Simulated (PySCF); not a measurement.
NMR shielding calculation of C$_{5}$H$_{10}$OSi

System: C$_{5}$H$_{10}$OSi.
Method: GIAO OPBE/pcSseg-1 NMR shielding, non-relativistic, gas phase (PySCF 2.14.0).

Some settings of this run were made unusual or wrong on purpose. The geometry comes from this level: GFN2-xTB. Figures and captions count atoms from 1; the log counts them from 0 in places.

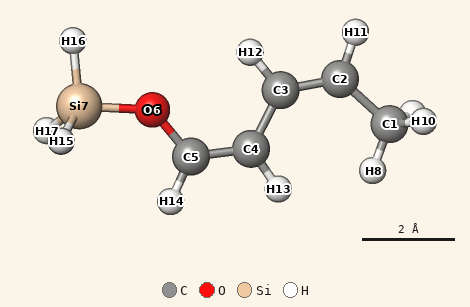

**Figure 1.** The structure (ball-and-stick view, seen on its broad side; atoms are numbered from 1 in the order of the input). Bond lengths as drawn: C–C 1.33 to 1.49 Å, C–H 1.08 to 1.09 Å, C–O 1.35 Å, H–Si 1.45 to 1.47 Å and O–Si 1.62 Å.

## The input
```
{"job": {"kind": "nmr", "xc": "OPBE", "basis": "pcSseg-1", "pop": false, "grid": 0, "scf": {"max_cycle": 95}}, "charge": 0, "multiplicity": 1}
C     -3.230499     0.115799    -0.191721
C     -2.091272     0.975714     0.242000
C     -0.799287     0.645918     0.299032
C     -0.215640    -0.626539    -0.050052
C      1.093728    -0.886184     0.033312
O      1.993968     0.021940     0.454987
Si     3.606692    -0.020036     0.647287
H     -2.910566    -0.878703    -0.484858
H     -3.954054     0.024345     0.619016
H     -3.743150     0.580084    -1.034802
H     -2.379516     1.976771     0.537150
H     -0.086609     1.386401     0.637431
H     -0.858485    -1.419437    -0.397899
H      1.489529    -1.857621    -0.240679
H      4.274496    -0.303019    -0.626470
H      3.816447     1.334082     1.129957
H      3.987220    -1.057484     1.609677
```

The first line tells a small driver script what to run in PySCF; the rest is the geometry in Å.

Launch command:
```bash
OMP_NUM_THREADS=1 python <driver script> task.json out
```

## Log
```
final grid: 14344 points
cycle   1  E = -560.8620764829  dE =  6.808e-01  |g| = 7.559e-01  |ddm| = 3.786e+00
cycle   2  E = -560.5718206461  dE =  2.903e-01  |g| = 1.389e+00  |ddm| = 2.367e+00
cycle   3  E = -560.9845743747  dE = -4.128e-01  |g| = 1.709e-01  |ddm| = 1.819e+00
cycle   4  E = -560.9898929739  dE = -5.319e-03  |g| = 6.786e-02  |ddm| = 1.978e-01
cycle   5  E = -560.9906187899  dE = -7.258e-04  |g| = 3.895e-02  |ddm| = 1.004e-01
cycle   6  E = -560.9910023253  dE = -3.835e-04  |g| = 1.501e-02  |ddm| = 5.136e-02
cycle   7  E = -560.9910588089  dE = -5.648e-05  |g| = 4.390e-03  |ddm| = 1.601e-02
cycle   8  E = -560.9910635571  dE = -4.748e-06  |g| = 1.470e-03  |ddm| = 5.035e-03
cycle   9  E = -560.9910641341  dE = -5.770e-07  |g| = 3.176e-04  |ddm| = 1.539e-03
cycle  10  E = -560.9910641569  dE = -2.284e-08  |g| = 9.500e-05  |ddm| = 3.741e-04
cycle  11  E = -560.9910641590  dE = -2.058e-09  |g| = 3.569e-05  |ddm| = 1.216e-04
cycle  12  E = -560.9910641593  dE = -2.864e-10  |g| = 3.416e-06  |ddm| = 3.646e-05
converged SCF energy = -560.9910641593

GIAO shielding tensors (ppm)
atom      isotropic    diamagn.    paramagn.     s11        s22        s33       span
  0 C      171.081     248.368     -77.287    152.202    176.636    184.406     32.204
  1 C       64.455     254.837    -190.382    -26.590     60.878    159.076    185.666
  2 C       66.905     254.771    -187.866    -34.751     66.248    169.217    203.969
  3 C       80.144     257.204    -177.060    -18.832     96.922    162.344    181.176
  4 C       50.483     250.647    -200.164    -25.986     71.320    106.115    132.101
  5 O      238.534     400.971    -162.437    128.631    234.962    352.009    223.378
  6 Si     395.174     881.644    -486.470    347.642    362.427    475.452    127.810
  7 H       29.464      31.105      -1.641     24.923     30.310     33.160      8.237
  8 H       29.873      26.993       2.880     26.070     27.466     36.082     10.012
  9 H       29.870      27.430       2.439     26.064     27.473     36.072     10.008
 10 H       25.952      31.969      -6.017     23.146     25.834     28.875      5.730
 11 H       24.753      34.079      -9.326     21.562     22.651     30.047      8.486
 12 H       25.746      34.024      -8.278     23.432     23.726     30.080      6.648
 13 H       25.298      31.428      -6.130     21.526     25.831     28.537      7.011
 14 H       26.400      28.660      -2.260     23.388     24.717     31.096      7.707
 15 H       26.552      29.385      -2.833     22.820     25.690     31.146      8.326
 16 H       26.412      28.422      -2.010     23.404     24.725     31.106      7.702
```

## Outcome

| quantity | value |
| --- | --- |
| outcome | converged |
| total energy | −560.991064 hartree |
| HOMO | −4.90 eV |
| LUMO | −1.15 eV |
| dipole moment | 0.99 D |
| isotropic shielding, C | 50.5 to 171.1 ppm |
| isotropic shielding, O | 238.5 ppm |
| isotropic shielding, Si | 395.2 ppm |
| isotropic shielding, H | 24.8 to 29.9 ppm |
| hardware | 1 CPU thread, shared host |
| wall time | 15 s |
| peak memory | 0.65 GiB |

## Diagnosis

Some settings of this run were drawn to be unusual or wrong; see grid = 0. It converged; results that depend on the unusual settings are not reference values.

Hardware: one thread of Arm Neoverse V2. The machine was shared with other jobs.
